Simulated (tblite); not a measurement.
## C5H11AlS2: geometry relaxation (part 1 of 3)

C5H11AlS2, computed with GFN2-xTB geometry optimisation, gas phase (tblite 0.8.0).

It belongs to a series of runs on one base structure; here: H on C replaced by CH3.

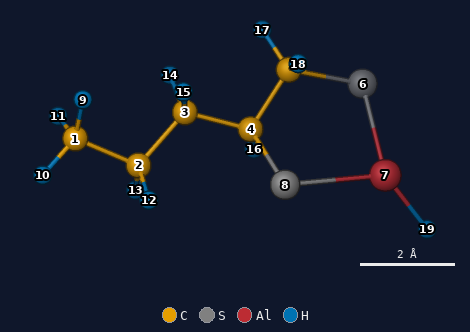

Figure 1. The structure as given in the input (ball-and-stick view, seen on its broad side; atoms are numbered from 1 in the order of the input). Sticks mark near contacts.

## Input
```
{"job": {"kind": "relax", "xc": "GFN2-xTB", "basis": "xTB"}, "charge": 0, "multiplicity": 1}
C     -2.873400    -0.688000     0.053100
C     -1.401800    -1.018600    -0.049400
C     -0.645600     0.276800     0.098100
C      0.832800     0.166800     0.019100
C      1.384800     1.566700     0.189300
S      3.110900     1.533200    -0.391500
Al     3.736200    -0.270000     0.898400
S      1.555700    -0.831200     1.377100
H     -2.975800     0.178000     0.725400
H     -3.474500    -1.572900     0.347200
H     -3.146500    -0.313100    -0.980300
H     -1.192100    -1.686700     0.828300
H     -1.214700    -1.578800    -0.947600
H     -0.975700     0.981400    -0.699300
H     -0.925400     0.732200     1.096700
H      1.146600    -0.266700    -0.956000
H      0.761300     2.296000    -0.374400
H      1.375800     1.766200     1.291400
H      4.911600    -1.262000     0.497200
```

The first line tells a small driver script what to run in tblite; the rest is the geometry in Å.

Run on 1 CPU thread, shared host.

Launched with:
```bash
OMP_NUM_THREADS=1 python <driver script> task.json out
```

## Log
```
step      E/eV     max force
  0    -650.43151    2.105
  1    -650.66292    1.488
  2    -650.82855    1.087
  3    -650.97209    0.817
  4    -651.08325    0.803
  5    -651.15334    0.586
  6    -651.19056    0.398
  7    -651.21383    0.336
  8    -651.22941    0.279
  9    -651.23927    0.248
 10    -651.24563    0.156
 11    -651.25038    0.168
 12    -651.25555    0.174
 13    -651.26227    0.248
 14    -651.27025    0.282
 15    -651.27837    0.227
 16    -651.28631    0.244
 17    -651.29451    0.243
 18    -651.30261    0.282
 19    -651.30964    0.254
 20    -651.31497    0.147
 21    -651.31920    0.137
 22    -651.32320    0.128
 23    -651.32658    0.134
 24    -651.32875    0.091
 25    -651.33012    0.083
 26    -651.33144    0.084
 27    -651.33317    0.133
 28    -651.33516    0.148
 29    -651.33682    0.118
 30    -651.33788    0.098
 31    -651.33865    0.056
 32    -651.33940    0.084
 33    -651.34021    0.098
 34    -651.34108    0.108
 35    -651.34200    0.106
 36    -651.34293    0.071
 37    -651.34378    0.072
 38    -651.34446    0.063
 39    -651.34495    0.044
 40    -651.34536    0.050
 41    -651.34578    0.054
 42    -651.34626    0.071
 43    -651.34676    0.059
 44    -651.34721    0.048
 45    -651.34757    0.045
 46    -651.34793    0.044
 47    -651.34838    0.059
 48    -651.34895    0.065
 49    -651.34963    0.061
 50    -651.35035    0.070
 51    -651.35108    0.073
 52    -651.35181    0.092
 53    -651.35237    0.106
 54    -651.35291    0.075
 55    -651.35331    0.044
 56    -651.35373    0.061
 57    -651.35429    0.083
 58    -651.35502    0.089
 59    -651.35570    0.057
 60    -651.35622    0.050
 61    -651.35659    0.046
 62    -651.35695    0.053
 63    -651.35733    0.043
 64    -651.35762    0.038
 65    -651.35780    0.028
 66    -651.35793    0.034
 67    -651.35808    0.028
 68    -651.35836    0.034
 69    -651.35862    0.041
 70    -651.35897    0.044
 71    -651.35938    0.045
 72    -651.35986    0.050
 73    -651.36034    0.049
 74    -651.36082    0.052
 75    -651.36133    0.066
 76    -651.36188    0.060
 77    -651.36244    0.047
 78    -651.36301    0.052
 79    -651.36360    0.055
 80    -651.36420    0.057
 81    -651.36467    0.058
 82    -651.36488    0.075
 83    -651.36522    0.042
 84    -651.36541    0.034
 85    -651.36559    0.027
 86    -651.36570    0.020
 87    -651.36576    0.015
 88    -651.36581    0.013
 89    -651.36585    0.015
 90    -651.36589    0.016
 91    -651.36593    0.014
 92    -651.36597    0.014
 93    -651.36600    0.011
 94    -651.36604    0.012
 95    -651.36607    0.013
 96    -651.36612    0.015
 97    -651.36616    0.016
 98    -651.36620    0.015
 99    -651.36624    0.015
100    -651.36631    0.018
101    -651.36640    0.023
102    -651.36653    0.028
103    -651.36667    0.027
104    -651.36680    0.027
105    -651.36692    0.024
106    -651.36706    0.023
107    -651.36720    0.025
108    -651.36732    0.023
109    -651.36741    0.018
110    -651.36748    0.013
111    -651.36752    0.012
112    -651.36754    0.009
```

## Trajectory as extended XYZ (Å, eV, eV/Å), 26 of the 113 frames kept, from step=0 to step=112
```
19
Properties=species:S:1:pos:R:3:forces:R:3 step=0 energy=-650.43151
C    -2.8734   -0.6880    0.0531   -0.6300   0.5640  -1.3720
C    -1.4018   -1.0186   -0.0494   -0.3500  -0.9120   1.8650
C    -0.6456    0.2768    0.0981   -0.9380   0.4970   0.4650
C     0.8328    0.1668    0.0191    0.7110   0.0910  -0.6080
C     1.3848    1.5667    0.1893    0.0750   0.0150   0.5410
S     3.1109    1.5332   -0.3915    0.9260   0.2050   0.3040
Al    3.7362   -0.2700    0.8984   -1.2770   0.0110  -1.1610
S     1.5557   -0.8312    1.3771    0.7420  -0.5850   0.3300
H    -2.9758    0.1780    0.7254   -0.4370  -0.7150  -0.0270
H    -3.4745   -1.5729    0.3472    0.2390   0.8910  -0.2530
H    -3.1465   -0.3131   -0.9803   -0.3520  -0.4960   1.1510
H    -1.1921   -1.6867    0.8283    0.3440   0.4490  -0.6950
H    -1.2147   -1.5788   -0.9476    0.3830  -0.0180  -0.3870
H    -0.9757    0.9814   -0.6993    0.1200  -0.3500   0.4000
H    -0.9254    0.7322    1.0967    0.2940  -0.3900  -0.9430
H     1.1466   -0.2667   -0.9560   -0.1840   0.1390   0.5070
H     0.7613    2.2960   -0.3744    0.8030  -0.2840   0.3340
H     1.3758    1.7662    1.2914   -0.0830   0.3820  -0.8890
H     4.9116   -1.2620    0.4972   -0.3870   0.5080   0.4380
19
Properties=species:S:1:pos:R:3:forces:R:3 step=4 energy=-651.08325
C    -2.8916   -0.6724    0.0159    0.0390  -0.1820   0.1880
C    -1.4288   -1.0456   -0.0037    0.4500   0.1670  -0.2580
C    -0.6607    0.2580    0.1104    0.3940   0.0640   0.0700
C     0.8501    0.1702    0.0246    0.1170  -0.3300   0.2530
C     1.4336    1.5492    0.1960    0.2890   0.0010  -0.0360
S     3.2078    1.5785   -0.3498   -0.0540   0.4400   0.0520
Al    3.6073   -0.2870    0.7473    0.2790  -0.2940  -0.4100
S     1.6154   -0.8986    1.3962   -0.5670  -0.1970  -0.1510
H    -3.0419    0.1165    0.7312   -0.2050   0.3170   0.2670
H    -3.4863   -1.5033    0.3195   -0.5240  -0.6040   0.0680
H    -3.2128   -0.3352   -0.9508   -0.1720   0.1700  -0.3940
H    -1.1463   -1.6885    0.8250   -0.0920  -0.0960   0.1070
H    -1.1766   -1.5567   -0.9353    0.0310  -0.0350   0.0420
H    -0.9795    0.9485   -0.6719   -0.0590  -0.0400  -0.1750
H    -0.9097    0.7203    1.0555   -0.1060   0.1290   0.4040
H     1.1368   -0.2645   -0.9313    0.0710  -0.1190  -0.0800
H     0.8544    2.2817   -0.3552    0.2160   0.1570  -0.3990
H     1.3688    1.8246    1.2418    0.1360   0.1790   0.2570
H     4.8501   -1.1866    0.5577   -0.2430   0.2710   0.1960
19
Properties=species:S:1:pos:R:3:forces:R:3 step=9 energy=-651.23927
C    -2.9153   -0.6921    0.0243    0.0820  -0.0550   0.0430
C    -1.4189   -1.0352    0.0027   -0.1120   0.0200  -0.0210
C    -0.6390    0.2716    0.1336   -0.0990  -0.0970  -0.0400
C     0.8779    0.1596    0.0440   -0.2120   0.1200  -0.0490
C     1.4746    1.5559    0.2039    0.0060   0.0040  -0.0650
S     3.2437    1.6512   -0.3150    0.0660  -0.0620   0.0800
Al    3.5516   -0.3189    0.6285   -0.0480  -0.0460   0.0520
S     1.5718   -0.9574    1.3691    0.0890  -0.0410  -0.1140
H    -3.0929    0.1064    0.7467   -0.0460  -0.1480  -0.0200
H    -3.5354   -1.5429    0.3024    0.1400  -0.0040  -0.0750
H    -3.2424   -0.3338   -0.9511    0.0440  -0.0290   0.0450
H    -1.1509   -1.6944    0.8288   -0.0870   0.0120   0.0440
H    -1.1545   -1.5520   -0.9278   -0.0630   0.1160   0.1240
H    -0.9716    0.9286   -0.6763    0.0700   0.0980   0.0630
H    -0.9079    0.7306    1.0879    0.0720   0.0350  -0.0220
H     1.1464   -0.2810   -0.9249    0.0030   0.0880   0.0310
H     0.9378    2.2785   -0.4116    0.0290  -0.0360  -0.0810
H     1.3950    1.8702    1.2459    0.0100   0.0470  -0.0260
H     4.8205   -1.1357    0.6119    0.0570  -0.0230   0.0300
19
Properties=species:S:1:pos:R:3:forces:R:3 step=13 energy=-651.26227
C    -2.9162   -0.7055    0.0282   -0.1100   0.0450  -0.0620
C    -1.4297   -1.0283    0.0131    0.0910   0.0190   0.0840
C    -0.6516    0.2748    0.1374    0.1010   0.1670   0.0560
C     0.8595    0.1737    0.0389    0.2330  -0.0830   0.0130
C     1.4782    1.5618    0.1967   -0.0020  -0.0040   0.0000
S     3.2602    1.6490   -0.2896    0.0020  -0.1000   0.0260
Al    3.5442   -0.3379    0.6205    0.1180  -0.0310   0.0460
S     1.5679   -0.9789    1.3335   -0.0510  -0.0420  -0.0030
H    -3.1146    0.0768    0.7542   -0.0790  -0.0190   0.1240
H    -3.5180   -1.5697    0.2834   -0.0070  -0.1160  -0.0250
H    -3.2349   -0.3385   -0.9432   -0.0350   0.0150  -0.0620
H    -1.1755   -1.6910    0.8400    0.0370   0.0350   0.0540
H    -1.1634   -1.5344   -0.9122    0.0340  -0.0750  -0.0970
H    -0.9600    0.9493   -0.6662   -0.1300   0.0350   0.0190
H    -0.8950    0.7408    1.0937   -0.0540   0.0290   0.0280
H     1.1459   -0.2627   -0.9227   -0.0870   0.0600  -0.1290
H     0.9611    2.2729   -0.4480    0.0110   0.0270   0.0120
H     1.4025    1.8899    1.2363   -0.0880   0.0540  -0.1050
H     4.8299   -1.1330    0.6291    0.0160  -0.0140   0.0200
19
Properties=species:S:1:pos:R:3:forces:R:3 step=18 energy=-651.30261
C    -2.9367   -0.7274    0.0287    0.1280  -0.0630   0.0560
C    -1.4316   -0.9974    0.0409   -0.0100   0.0430  -0.0880
C    -0.6476    0.3159    0.1604   -0.1060  -0.1180  -0.0260
C     0.8705    0.1886    0.0210   -0.2690   0.0470  -0.0720
C     1.4992    1.5709    0.1730    0.0330  -0.0230  -0.0140
S     3.2997    1.6093   -0.2310    0.0390   0.0760  -0.0550
Al    3.5604   -0.3926    0.6341    0.0100  -0.0440   0.0720
S     1.5552   -1.0379    1.2571    0.0050   0.0760  -0.0530
H    -3.1966   -0.0077    0.8046   -0.0360  -0.0600  -0.0890
H    -3.4770   -1.6522    0.2227   -0.0280   0.0770  -0.0750
H    -3.2394   -0.3398   -0.9419   -0.0700   0.0630   0.0970
H    -1.1999   -1.6573    0.8797    0.1510   0.1140  -0.0500
H    -1.1648   -1.5150   -0.8874    0.0920   0.0510   0.1530
H    -0.9850    0.9999   -0.6275   -0.0080  -0.0630   0.0440
H    -0.8850    0.7774    1.1214    0.0580  -0.0330   0.0300
H     1.1080   -0.2026   -0.9747   -0.0420  -0.0450   0.0060
H     1.0166    2.2652   -0.5169    0.0560  -0.0180  -0.0390
H     1.3750    1.9551    1.1836   -0.0410  -0.0270   0.0770
H     4.8692   -1.1429    0.6752    0.0370  -0.0540   0.0270
19
Properties=species:S:1:pos:R:3:forces:R:3 step=22 energy=-651.32320
C    -2.9369   -0.7454    0.0311   -0.0840   0.0120  -0.0410
C    -1.4318   -0.9776    0.0509    0.0140  -0.0550   0.0810
C    -0.6613    0.3325    0.1718    0.0100   0.1050  -0.0110
C     0.8481    0.2027   -0.0029    0.1130  -0.0110   0.0220
C     1.5082    1.5722    0.1600   -0.0560  -0.0020  -0.0270
S     3.3214    1.5923   -0.2097   -0.0580  -0.0570   0.0570
Al    3.5764   -0.4208    0.6593    0.0130   0.0790  -0.0450
S     1.5450   -1.0503    1.2078   -0.0220   0.0410  -0.0320
H    -3.2441   -0.0627    0.8193    0.0550  -0.0090   0.0540
H    -3.4614   -1.6853    0.1754   -0.0250  -0.0380  -0.0200
H    -3.2539   -0.3256   -0.9208    0.0230   0.0480  -0.0100
H    -1.1761   -1.6161    0.8941    0.0550  -0.0460   0.0820
H    -1.1408   -1.5028   -0.8581    0.0700  -0.0030  -0.0760
H    -1.0100    1.0181   -0.6024   -0.0680   0.0870  -0.0520
H    -0.8717    0.7873    1.1425    0.0100  -0.0420   0.0100
H     1.0724   -0.1807   -1.0051   -0.0640  -0.0310   0.0390
H     1.0567    2.2590   -0.5574    0.0400   0.0340  -0.0210
H     1.3503    1.9772    1.1627    0.0460  -0.1070  -0.0520
H     4.8997   -1.1645    0.7043   -0.0730  -0.0040   0.0430
19
Properties=species:S:1:pos:R:3:forces:R:3 step=27 energy=-651.33317
C    -2.9404   -0.7562    0.0307    0.0910  -0.0120   0.0300
C    -1.4278   -0.9739    0.0615    0.0330   0.0330  -0.0390
C    -0.6680    0.3503    0.1741   -0.0160  -0.0550   0.0070
C     0.8432    0.2102   -0.0163   -0.1040  -0.0410  -0.0190
C     1.5100    1.5717    0.1433   -0.0030  -0.0240  -0.0210
S     3.3240    1.5847   -0.1924    0.0870   0.0770  -0.0640
Al    3.5782   -0.4222    0.6609    0.0010  -0.0430   0.0200
S     1.5397   -1.0501    1.1832   -0.0330   0.0190   0.0020
H    -3.2511   -0.0963    0.8381    0.0280  -0.0380   0.0200
H    -3.4609   -1.7044    0.1448    0.0220   0.0190  -0.0250
H    -3.2513   -0.3076   -0.9109    0.0440   0.0120   0.0130
H    -1.1566   -1.6026    0.9120   -0.0440   0.0150  -0.0400
H    -1.1160   -1.4935   -0.8489   -0.0270   0.0100   0.0410
H    -1.0345    1.0413   -0.5932    0.0200  -0.0220   0.0670
H    -0.8650    0.7870    1.1555    0.0000   0.0240  -0.0190
H     1.0420   -0.1828   -1.0175    0.0020  -0.0110  -0.0300
H     1.0836    2.2656   -0.5813   -0.0320   0.0280   0.0030
H     1.3483    1.9642    1.1464   -0.0100   0.0110   0.0220
H     4.8928   -1.1762    0.7327   -0.0580  -0.0030   0.0330
19
Properties=species:S:1:pos:R:3:forces:R:3 step=31 energy=-651.33865
C    -2.9298   -0.7626    0.0332   -0.0230   0.0210  -0.0090
C    -1.4211   -0.9695    0.0639   -0.0040  -0.0280   0.0160
C    -0.6730    0.3566    0.1780    0.0190   0.0100   0.0080
C     0.8324    0.2110   -0.0326    0.0520   0.0170   0.0120
C     1.5112    1.5691    0.1269    0.0090   0.0090   0.0140
S     3.3343    1.5901   -0.1947   -0.0260  -0.0350  -0.0350
Al    3.5726   -0.4210    0.6657   -0.0270   0.0440  -0.0110
S     1.5306   -1.0452    1.1731   -0.0410   0.0130  -0.0240
H    -3.2414   -0.1267    0.8582   -0.0150  -0.0010   0.0140
H    -3.4532   -1.7117    0.1194    0.0420  -0.0090  -0.0180
H    -3.2328   -0.2921   -0.8995   -0.0070   0.0420   0.0150
H    -1.1540   -1.5939    0.9161    0.0160  -0.0360   0.0120
H    -1.1043   -1.4890   -0.8416    0.0000  -0.0210  -0.0330
H    -1.0496    1.0551   -0.5748    0.0080  -0.0130  -0.0220
H    -0.8632    0.7919    1.1610    0.0300  -0.0110   0.0180
H     1.0196   -0.1902   -1.0341    0.0020   0.0220   0.0130
H     1.0909    2.2759   -0.5908   -0.0190  -0.0310   0.0190
H     1.3471    1.9508    1.1353    0.0020   0.0270  -0.0190
H     4.8740   -1.1892    0.7602   -0.0160  -0.0180   0.0300
19
Properties=species:S:1:pos:R:3:forces:R:3 step=36 energy=-651.34293
C    -2.9230   -0.7622    0.0357    0.0210  -0.0160   0.0120
C    -1.4143   -0.9713    0.0684    0.0100   0.0340  -0.0100
C    -0.6701    0.3596    0.1829   -0.0040  -0.0130  -0.0080
C     0.8330    0.2173   -0.0409   -0.0330  -0.0370   0.0160
C     1.5162    1.5712    0.1181   -0.0530   0.0060  -0.0060
S     3.3348    1.5863   -0.2152   -0.0050   0.0050  -0.0350
Al    3.5579   -0.4136    0.6663    0.0340  -0.0470   0.0220
S     1.5144   -1.0426    1.1589    0.0550  -0.0320   0.0320
H    -3.2425   -0.1544    0.8794   -0.0030  -0.0220  -0.0020
H    -3.4318   -1.7209    0.0894   -0.0380   0.0110  -0.0240
H    -3.2220   -0.2617   -0.8833   -0.0050   0.0060   0.0290
H    -1.1485   -1.6009    0.9195    0.0040   0.0200  -0.0370
H    -1.0992   -1.4899   -0.8410   -0.0070   0.0260   0.0300
H    -1.0559    1.0577   -0.5662   -0.0020  -0.0110   0.0040
H    -0.8484    0.7906    1.1708    0.0000  -0.0230  -0.0160
H     1.0068   -0.1837   -1.0442    0.0370   0.0270  -0.0090
H     1.0880    2.2737   -0.5962   -0.0140   0.0330  -0.0470
H     1.3490    1.9569    1.1235    0.0350   0.0190   0.0300
H     4.8460   -1.2027    0.7969   -0.0310   0.0140   0.0170
19
Properties=species:S:1:pos:R:3:forces:R:3 step=40 energy=-651.34536
C    -2.9187   -0.7646    0.0386   -0.0260   0.0010  -0.0010
C    -1.4108   -0.9686    0.0703   -0.0180  -0.0240  -0.0090
C    -0.6694    0.3604    0.1847   -0.0040  -0.0040   0.0040
C     0.8308    0.2180   -0.0439    0.0170   0.0130   0.0050
C     1.5114    1.5747    0.1115    0.0200  -0.0020  -0.0050
S     3.3303    1.5800   -0.2331   -0.0050  -0.0190  -0.0090
Al    3.5538   -0.4133    0.6704    0.0060   0.0290  -0.0160
S     1.5146   -1.0468    1.1550   -0.0150   0.0160  -0.0050
H    -3.2451   -0.1773    0.8934    0.0020  -0.0220   0.0310
H    -3.4260   -1.7250    0.0647   -0.0340   0.0050  -0.0110
H    -3.2174   -0.2406   -0.8668   -0.0010   0.0020  -0.0030
H    -1.1417   -1.6009    0.9166    0.0020   0.0040   0.0130
H    -1.0953   -1.4856   -0.8377    0.0030   0.0050  -0.0400
H    -1.0609    1.0584   -0.5610    0.0070   0.0100   0.0100
H    -0.8396    0.7852    1.1756   -0.0270   0.0110   0.0020
H     1.0057   -0.1742   -1.0510    0.0260  -0.0090   0.0220
H     1.0845    2.2762   -0.6073   -0.0060  -0.0100   0.0210
H     1.3567    1.9641    1.1189    0.0080   0.0030  -0.0270
H     4.8274   -1.2108    0.8240    0.0450  -0.0110   0.0190
19
Properties=species:S:1:pos:R:3:forces:R:3 step=45 energy=-651.34757
C    -2.9208   -0.7661    0.0415    0.0090  -0.0020  -0.0050
C    -1.4119   -0.9730    0.0655    0.0070   0.0200   0.0010
C    -0.6702    0.3572    0.1856   -0.0020   0.0170  -0.0060
C     0.8316    0.2197   -0.0416   -0.0030  -0.0140   0.0080
C     1.5119    1.5765    0.1058   -0.0060  -0.0020   0.0080
S     3.3245    1.5727   -0.2608    0.0330   0.0000  -0.0140
Al    3.5559   -0.4074    0.6697    0.0200  -0.0250   0.0040
S     1.5158   -1.0416    1.1582    0.0170   0.0210   0.0170
H    -3.2420   -0.2012    0.9140    0.0000  -0.0110  -0.0090
H    -3.4383   -1.7219    0.0425    0.0140  -0.0070  -0.0030
H    -3.2149   -0.2198   -0.8524   -0.0160   0.0210   0.0220
H    -1.1363   -1.6034    0.9119   -0.0170  -0.0250  -0.0340
H    -1.0953   -1.4803   -0.8489   -0.0270  -0.0040   0.0130
H    -1.0605    1.0594   -0.5560   -0.0060   0.0100  -0.0170
H    -0.8439    0.7807    1.1771   -0.0070  -0.0100  -0.0030
H     1.0184   -0.1729   -1.0462   -0.0360  -0.0240   0.0040
H     1.0737    2.2764   -0.6070    0.0100   0.0000  -0.0110
H     1.3695    1.9708    1.1118    0.0030   0.0010   0.0220
H     4.8231   -1.2165    0.8523    0.0080   0.0340   0.0030
19
Properties=species:S:1:pos:R:3:forces:R:3 step=49 energy=-651.34963
C    -2.9226   -0.7682    0.0430   -0.0240   0.0250   0.0120
C    -1.4133   -0.9720    0.0600   -0.0240  -0.0130  -0.0190
C    -0.6730    0.3595    0.1848    0.0080  -0.0240   0.0130
C     0.8304    0.2218   -0.0382    0.0140  -0.0190   0.0120
C     1.5164    1.5774    0.1020   -0.0160  -0.0140  -0.0140
S     3.3286    1.5639   -0.2872   -0.0370  -0.0370   0.0320
Al    3.5635   -0.4083    0.6686   -0.0100   0.0580  -0.0150
S     1.5228   -1.0293    1.1671   -0.0320  -0.0120   0.0360
H    -3.2412   -0.2289    0.9317   -0.0130   0.0070   0.0140
H    -3.4441   -1.7225    0.0198    0.0510   0.0090  -0.0150
H    -3.2201   -0.1933   -0.8321   -0.0070  -0.0040   0.0170
H    -1.1367   -1.6141    0.8975    0.0020   0.0170  -0.0110
H    -1.1043   -1.4761   -0.8572    0.0070   0.0030  -0.0420
H    -1.0617    1.0652   -0.5563    0.0110  -0.0290   0.0200
H    -0.8517    0.7751    1.1784    0.0030   0.0180  -0.0030
H     1.0153   -0.1819   -1.0389   -0.0260   0.0070  -0.0010
H     1.0713    2.2741   -0.6097    0.0320   0.0180  -0.0100
H     1.3820    1.9761    1.1091    0.0280  -0.0250  -0.0260
H     4.8287   -1.2094    0.8804    0.0320   0.0170  -0.0010
```

Run time: the GFN2-xTB geometry optimisation behind this (19 atoms in its input) took 1.9 s on one thread of Arm Neoverse N1, with a peak memory of 0.18 GiB. The machine was shared with other jobs.
